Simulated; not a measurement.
Si₂H₈: several calculations on one system

**1. Relaxation**

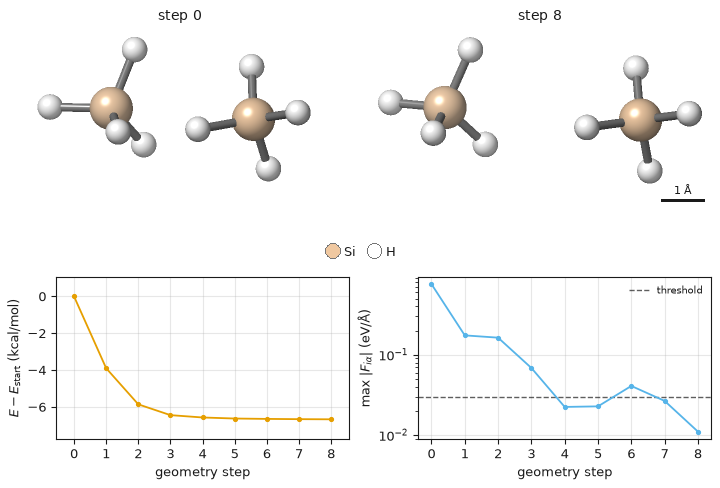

First and last geometry of a relaxation of Si₂H₈, with the history of the run. A ball-and-stick model, seen at a tilt.

The run was meant to prepare an end point of a later path (reaction) calculation, from a guessed geometry; whether the relaxed structure still is that end point isn't judged here.

Computed with RKS B3LYP/def2-SVP. Set-up: no spin polarisation; force threshold 0.03 eV/Å; at most 50 steps.

> Did the run converge, and what did it change?

It converged. Over 8 geometry steps the energy falls by 6.67 kcal/mol. Largest force component: 0.76 eV/Å at the start, 0.011 eV/Å at the end. The atom that moves furthest after the best rigid fit is an H atom (1.06 Å). Largest moves by element: H 1.06 Å, Si 0.64 Å. Some distances before and after: Si–Si 3.434 → 4.695 Å, H–Si 1.471 → 1.491 Å. Cost: 10 s on 1 thread of Intel(R) Xeon(R) 6975P-C (Granite Rapids) (shared host), peak memory 0.17 GiB.

```
step  E − E(0), kcal/mol  largest force component, eV/Å
   0                0.00                         0.7580
   1               -3.90                         0.1743
   2               -5.86                         0.1633
   3               -6.44                         0.0684
   4               -6.57                         0.0224
   5               -6.63                         0.0228
   6               -6.65                         0.0409
   7               -6.66                         0.0266
   8               -6.67                         0.0110
```

**2. Relaxation**

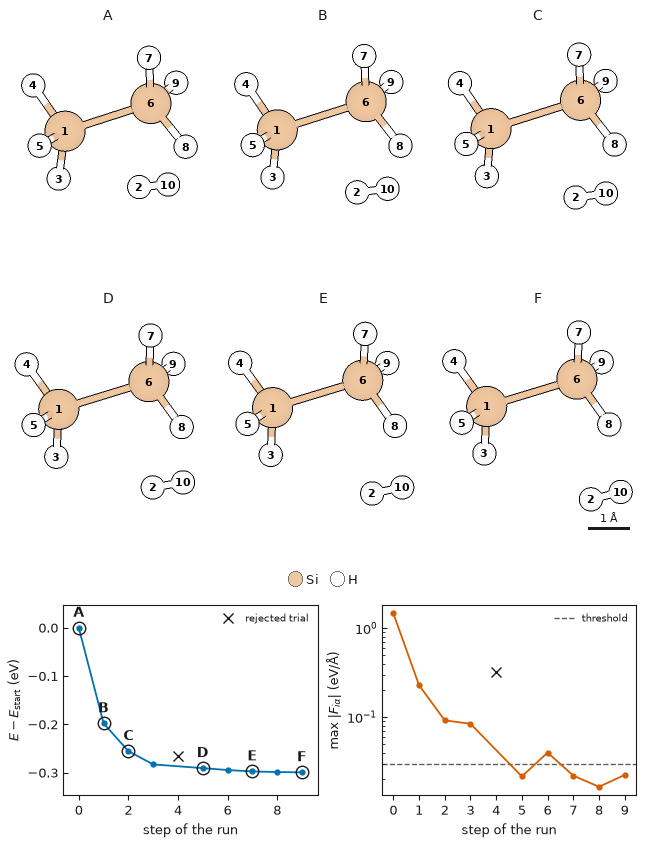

Frames of a relaxation of Si₂H₈, marked on the history of the run. The picture is a ball-and-stick view, seen from a free direction.

The run was meant to prepare an end point of a later path (reaction) calculation, from a guessed geometry; whether the relaxed structure still is that end point isn't judged here.

The calculation used an electronic-structure code, RKS B3LYP/def2-SVP.

The input:
```yaml
crystal:
  periodic: [false, false, false]
  atoms:
    - { symbol: Si, position_ang: [-0.45381, -0.123831, -0.452778] }
    - { symbol: H, position_ang: [-0.058579, 0.379676, 2.142282] }
    - { symbol: H, position_ang: [0.813611, 0.074242, 0.306128] }
    - { symbol: H, position_ang: [-0.525573, 0.940997, -1.501545] }
    - { symbol: H, position_ang: [-0.356313, -1.440908, -1.155466] }
    - { symbol: Si, position_ang: [-2.347864, -0.067689, 0.778547] }
    - { symbol: H, position_ang: [-3.492908, -0.349415, -0.142509] }
    - { symbol: H, position_ang: [-2.364712, -1.101195, 1.853112] }
    - { symbol: H, position_ang: [-2.57602, 1.27667, 1.38158] }
    - { symbol: H, position_ang: [-0.534731, 0.411455, 2.678048] }
basis:
  gaussian: { orbitals: def2-SVP }
hamiltonian:
  xc: b3lyp
relax:
  f_tol: 0.03
  max_steps: 50
```

Launched with:
```bash
dft run input.yaml --threads 1 --pin off --max-ram 2048MiB --backend cpu --events-out ev --progress --plain --runs-dir out
```

Q: What happens along the run?

A: The atom that moves furthest after the best rigid fit is H2 (1.12 Å). Largest moves by element: H 1.12 Å, Si 0.34 Å. Some distances before and after: Si1–Si6 2.260 → 2.356 Å, H2–H10 0.717 → 0.761 Å. Bond angles that change, for instance: H3–Si1–Si6 115.6° → 110.3°, Si1–Si6–H7 107.5° → 110.1°, Si1–Si6–H8 112.6° → 110.3°. Over 8 accepted moves (9 points after the start) the energy falls by 0.299 eV. Largest force component: 1.5 eV/Å at the start, 0.022 eV/Å at the end. The line search rejected the trial step at point 4 of the run, counted from 0. The run took 12 s on 1 thread of Intel(R) Xeon(R) 6975P-C (Granite Rapids), with other jobs on the host, peak memory 0.17 GiB. From step 0 to 1: H2 moves most (0.19 Å), energy −0.198 eV. From step 1 to 2: H2 moves most (0.19 Å), energy −0.058 eV. From step 2 to 5: H2 moves most (0.30 Å), energy −0.035 eV. From step 5 to 7: H2 moves most (0.23 Å), energy −0.007 eV. From step 7 to 9: H2 moves most (0.22 Å), energy −0.002 eV.

**3. Path**

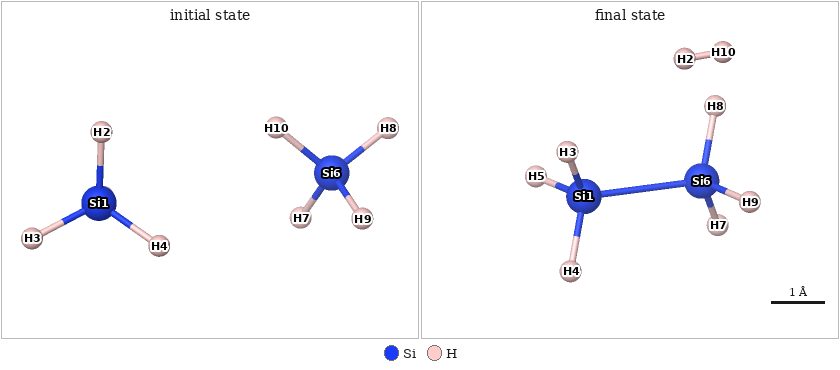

The two relaxed end points of a path for Si$_{2}$H$_{8}$, made up at the start of SiH4 and SiH4. Style: ball-and-stick. Shown from a free direction.

All numbers below come from RKS B3LYP/def2-SVP.

Run with 5 movable images; climbing image; force threshold 0.05 eV/Å; iteration limit 60.

Start:
```xyz
10

Si    0.9717   -0.0193   -0.3271
H     1.5286    0.0789    1.0523
H     2.0760    0.1139   -1.3205
H    -0.0215    1.0718   -0.5433
H     0.3039   -1.3403   -0.5028
Si   -3.3509    0.0192    1.5053
H    -3.5004   -0.8318    0.2904
H    -4.3197   -0.4278    2.5463
H    -3.6224    1.4421    1.1532
H    -1.9621   -0.1067    2.0336
```

End:
```xyz
10

Si   -0.5008   -0.2452   -0.7461
H     0.3227    0.6400    3.1766
H     0.6912   -0.0216    0.1255
H    -0.4957    0.7797   -1.8321
H    -0.3889   -1.5984   -1.3678
Si   -2.4816   -0.0885    0.5196
H    -3.6695   -0.3281   -0.3527
H    -2.4800   -1.1059    1.6124
H    -2.6034    1.2692    1.1283
H    -0.2908    0.6987    3.6237
```

> Predict the minimum-energy path and its barrier.

The energy climbs by 330.3 kJ/mol to image 3 and then falls by 297.7 kJ/mol, so the end point sits at +32.6 kJ/mol. Breaking: Si1–H2 (1.49 → 1.73 at the top → 4.10 Å), Si6–H10 (1.49 → 1.90 at the top → 3.88 Å). Forming: H2–H10 (3.63 → 1.15 at the top → 0.76 Å), Si1–Si6 (4.70 → 2.71 at the top → 2.36 Å). The band is converged. At the top, the vibrational analysis gives one imaginary mode (1675i cm⁻¹), as a transition state must have.

Energies of the converged images:

```
image  path (Å)  E (kJ/mol)
    0      0.00         0.0
    1      2.18        -0.1
    2      4.37         8.3
    3      6.55       330.3
    4      8.36        41.7
    5     10.17        32.8
    6     11.98        32.6
```

The geometry at the top of the path:

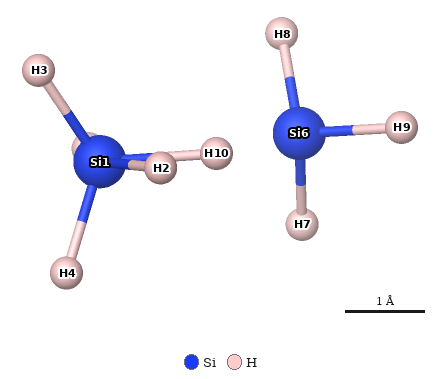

Limits of the set-up: the start holds two separate molecules, 3.4 Å apart at their closest, whose relative position is a soft coordinate and is computed without a dispersion correction.

Cost: 3.1 min on 1 thread of Intel(R) Xeon(R) 6975P-C (Granite Rapids), with other jobs on the host, peak memory 0.18 GiB.
